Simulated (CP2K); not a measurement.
# C4H6 (1,3-butadiene): AM1

What is the vertical ionisation energy of C4H6 (1,3-butadiene) at AM1? 

The results are computed with CP2K 2026.2.

### Step 1. Starting point

The species is C4H6 (10 atoms), meant as a singlet with charge 0. SMILES: `C=CC=C`. The coordinates come from a PBE0-D4/def2-TZVP relaxation. This is one conformer, not always the lowest.

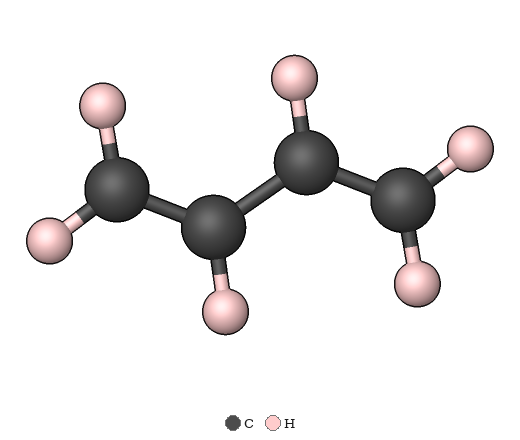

The structure, seen from a chosen angle (carbon dark grey, hydrogen pink).

### Step 2. The energy at AM1

File gas.inp:

```
&GLOBAL
  PROJECT gas
  RUN_TYPE ENERGY
  PRINT_LEVEL MEDIUM
&END GLOBAL

&FORCE_EVAL
  METHOD QUICKSTEP
  &DFT
    CHARGE 0
    MULTIPLICITY 1
    &QS
      METHOD AM1
      EPS_DEFAULT 1.0E-10
      &SE
        &COULOMB
          CUTOFF [angstrom] 50
          RC_RANGE [angstrom] 0
        &END COULOMB
        &EXCHANGE
          CUTOFF [angstrom] 50
          RC_RANGE [angstrom] 0
        &END EXCHANGE
      &END SE
    &END QS
    # isolated system
    &POISSON
      PERIODIC NONE
      POISSON_SOLVER ANALYTIC
    &END POISSON
    # self-consistent field
    &SCF
      SCF_GUESS ATOMIC
      EPS_SCF 1.0E-06
      MAX_SCF 40
      &OT ON
        MINIMIZER CG
        PRECONDITIONER FULL_SINGLE_INVERSE
      &END OT
      &OUTER_SCF
        EPS_SCF 1.0E-06
        MAX_SCF 10
      &END OUTER_SCF
    &END SCF
    &PRINT
      &MOMENTS
        PERIODIC F
        REFERENCE COM
        MAX_MOMENT 1
      &END MOMENTS
      &MO_CUBES
        NLUMO 3
        NHOMO -1
        WRITE_CUBE F
      &END MO_CUBES
      &HIRSHFELD OFF
      &END HIRSHFELD
    &END PRINT
  &END DFT
  &SUBSYS
    # vacuum box
    &CELL
      ABC [angstrom] 20.2 19 20.1
      PERIODIC NONE
    &END CELL
    &COORD
      C     -1.238700     0.817200    -1.071400
      C     -0.552400     0.453400     0.010700
      C      0.569100    -0.463500    -0.010200
      C      1.255300    -0.827500     1.072000
      H     -0.984700     0.433100    -2.054200
      H     -2.072000     1.506400    -1.011400
      H     -0.830800     0.855200     0.982800
      H      0.847600    -0.865200    -0.982300
      H      1.001000    -0.443600     2.054900
      H      2.088600    -1.516600     1.012000
    &END COORD
    &TOPOLOGY
      &CENTER_COORDINATES
      &END CENTER_COORDINATES
    &END TOPOLOGY
  &END SUBSYS
&END FORCE_EVAL
```

Command:

```bash
OMP_NUM_THREADS=1 cp2k.psmp gas.inp > gas.out
```

Log:

```text
CP2K| version string:                                       CP2K version 2026.2
[...]
 GLOBAL| Method name                                                        CP2K
[...]
 GLOBAL| Run type                                                         ENERGY
[...]
                             - Atoms:                                         10
[...]
                             - Spherical basis functions:                     22
[...]
 Number of electrons:                                                         22
[...]
     1 OT CG       0.80E-01    0.0     0.36514049       -16.6951192846 -1.67E+01
[...]
    11 OT CG       0.31E+00    0.0     0.00000058       -21.8111518589 -5.16E-11
  *** SCF run converged in    11 steps ***
  Core-core repulsion energy [eV]:                           1298.10458402663176
  Core Hamiltonian energy [eV]:                              -904.17583753522001
  Two-electron integral energy [eV]:                        -1974.88074415608685
  Electronic energy [eV]:                                   -1891.61620961326321
  Total energy [eV]:                                         -593.51162558663168
  Atomic reference energy [eV]:                               594.83984102578768
  Heat of formation [kcal/mol]:                                30.62937809248241
[...]
 SE_DIPOLE| Moment [Debye]          0.00009549       0.00006711      -0.00006722
 SE_DIPOLE| Derivative [a.u.]       0.00000000       0.00000000       0.00000000
 *** WARNING in qs_scf_post_se.F:140 :: Printing of MO cube files not ***
 *** implemented for Semi-Empirical method.                           ***
 ENERGY| Total FORCE_EVAL ( QS ) energy [hartree]            -21.811151858916993
[...]
```

It took 0.56 s on 1 thread of Arm Neoverse V2, shared host.

### Step 3. The doublet cation, same level

File qs.inp:

```
&global
  project_name qs
  run_type ENERGY
  print_level MEDIUM
&end

&force_eval
  method QUICKSTEP
  &dft
    charge 1
    multiplicity 2
    uks T
    # Quickstep
    &qs
      method AM1
      eps_default 1.0E-10
      &se
        &coulomb
          cutoff [angstrom] 50
          rc_range [angstrom] 0
        &end
        &exchange
          cutoff [angstrom] 50
          rc_range [angstrom] 0
        &end
      &end
    &end
    &poisson
      periodic NONE
      poisson_solver ANALYTIC
    &end
    &scf
      scf_guess ATOMIC
      eps_scf 1.0E-06
      max_scf 40
      &ot
        minimizer CG
        preconditioner FULL_SINGLE_INVERSE
      &end
      &outer_scf
        eps_scf 1.0E-06
        max_scf 10
      &end
    &end
    # extra output
    &print
      &moments
        periodic F
        reference COM
        max_moment 1
      &end
      &mo_cubes
        nlumo 3
        nhomo -1
        write_cube F
      &end
      &hirshfeld OFF
      &end
    &end
  &end
  # structure
  &subsys
    &cell
      abc 20.2 19 20.1
      periodic NONE
    &end
    &coord
      C     -1.238700     0.817200    -1.071400
      C     -0.552400     0.453400     0.010700
      C      0.569100    -0.463500    -0.010200
      C      1.255300    -0.827500     1.072000
      H     -0.984700     0.433100    -2.054200
      H     -2.072000     1.506400    -1.011400
      H     -0.830800     0.855200     0.982800
      H      0.847600    -0.865200    -0.982300
      H      1.001000    -0.443600     2.054900
      H      2.088600    -1.516600     1.012000
    &end
    &topology
      &center_coordinates
      &end
    &end
  &end
&end
```

Command:

```bash
OMP_NUM_THREADS=1 cp2k.psmp -i qs.inp -o qs.out
```

Log:

```text
CP2K| version string:                                       CP2K version 2026.2
[...]
 GLOBAL| Method name                                                        CP2K
[...]
 GLOBAL| Run type                                                         ENERGY
[...]
                             - Atoms:                                         10
[...]
                             - Spherical basis functions:                     22
[...]
 Number of electrons:                                                         11
[...]
     1 OT CG       0.80E-01    0.0     0.18370734       -16.2802215396 -1.63E+01
[...]
    16 OT CG       0.69E+00    0.0     0.00000070       -21.4810765688 -1.87E-10
  *** SCF run converged in    16 steps ***
  Core-core repulsion energy [eV]:                           1298.10458402663176
  Core Hamiltonian energy [eV]:                              -873.82055888528578
  Two-electron integral energy [eV]:                        -2017.62769061206291
  Electronic energy [eV]:                                   -1882.63440419131734
  Total energy [eV]:                                         -584.52982016468547
  Atomic reference energy [eV]:                               594.83984102578768
  Heat of formation [kcal/mol]:                               237.75474805258750
[...]
 SE_DIPOLE| Moment [Debye]         -0.00033901       0.00047634      -0.00033704
 SE_DIPOLE| Derivative [a.u.]       0.00000000       0.00000000       0.00000000
 *** WARNING in qs_scf_post_se.F:140 :: Printing of MO cube files not ***
 *** implemented for Semi-Empirical method.                           ***
 ENERGY| Total FORCE_EVAL ( QS ) energy [hartree]            -21.481076568762937
[...]
```

Wall time 0.99 s (1 thread of Arm Neoverse V2, shared host).

### Step 4. Results

Level: AM1.

| quantity | value |
| --- | --- |
| singlet C4H6: total energy | -21.81115 Eh |
| singlet C4H6: dipole moment | 0.00 D |
| singlet C4H6: heat of formation | 30.6 kcal/mol |
| doublet cation: total energy | -21.48108 Eh |
| doublet cation: heat of formation | 237.8 kcal/mol |
| vertical ionisation energy (to the doublet cation) | 8.982 eV |

In words: Removing an electron at fixed nuclei costs 8.98 eV (867 kJ/mol). Mulliken charges (singlet C4H6) run from -0.21 on C4 to +0.12 on H8.
